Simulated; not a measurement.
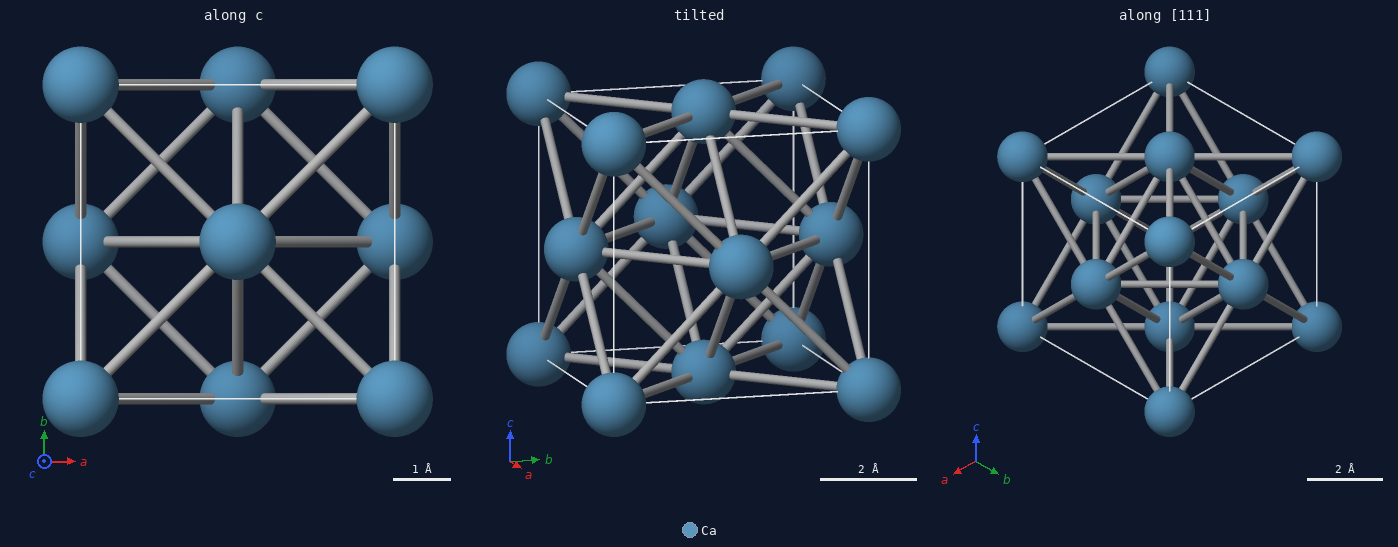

Drawn in the ball-and-stick manner and seen along the c axis, slightly off an axis and along [111]. Thin lines show the conventional unit cell, with boundary atoms drawn in all their periodic places.

Sticks mark Ca–Ca up to 4.29 Å (cut-off distances).

### How many atoms does the cell contain?

4 (calcium), counting shared atoms by their share.

### What kind of lattice is this?

Face-centred cubic.

### Identify the space group.

Fm-3m (No. 225), with Ca on 4a.

### Describe the connectivity.

The bonds build a three-dimensional framework.

Origin of the cell: the standard structure of this element. Earlier steps of the study may have refined or changed the cell and positions. It went into a calculation with the program.

Run time: a run of the r2SCAN single point behind this took 14 s on 2 threads (processor not recorded). The program was a development build.
